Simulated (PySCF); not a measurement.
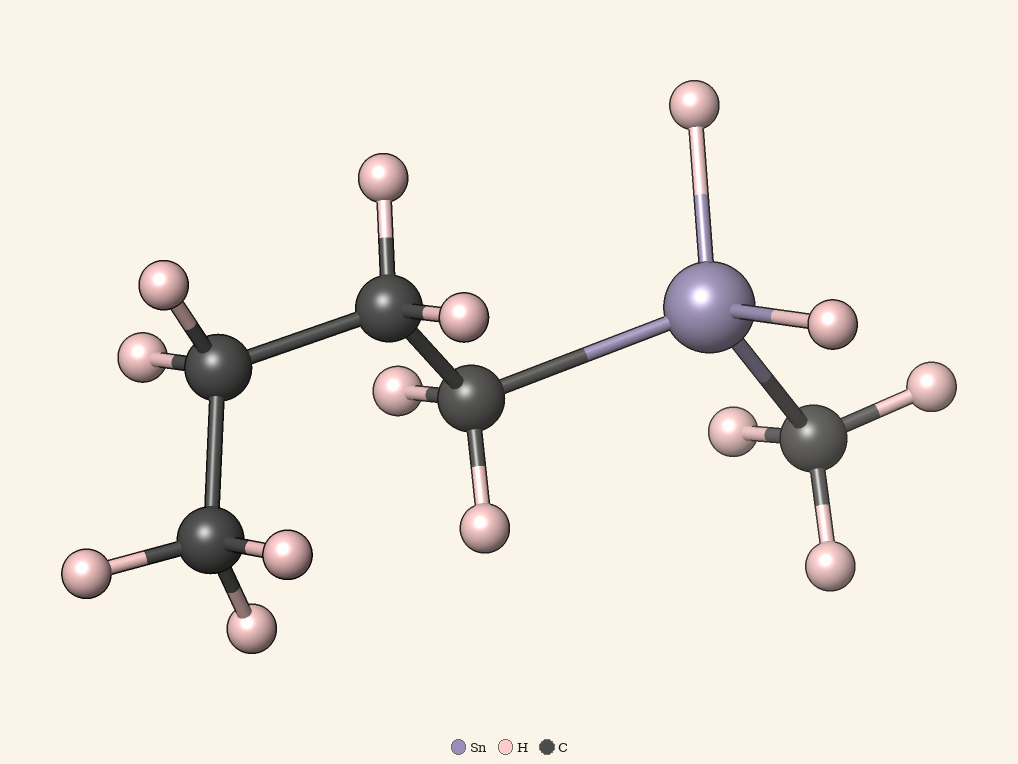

Computed geometry: PBE0-D3(BJ)/def2-SVP optimisation. No frequency run is at hand to confirm it as a minimum.

Draw it as a skeletal formula.

SMILES: CCC[CH2][SnH2][CH3]

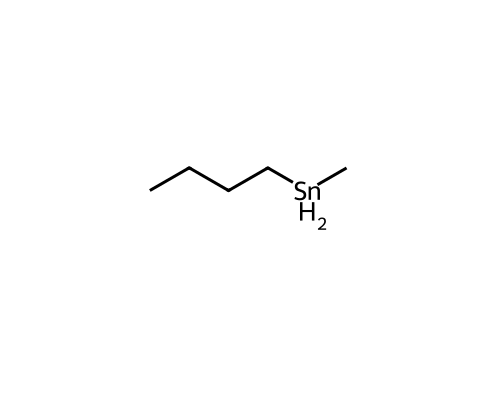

Run time: the PBE0-D3(BJ)/def2-SVP geometry optimisation behind this (20 atoms in its input) took 3.7 min of wall time on one thread of AMD EPYC, with a peak memory of 0.68 GiB. The host was shared with other jobs, which can slow a run.
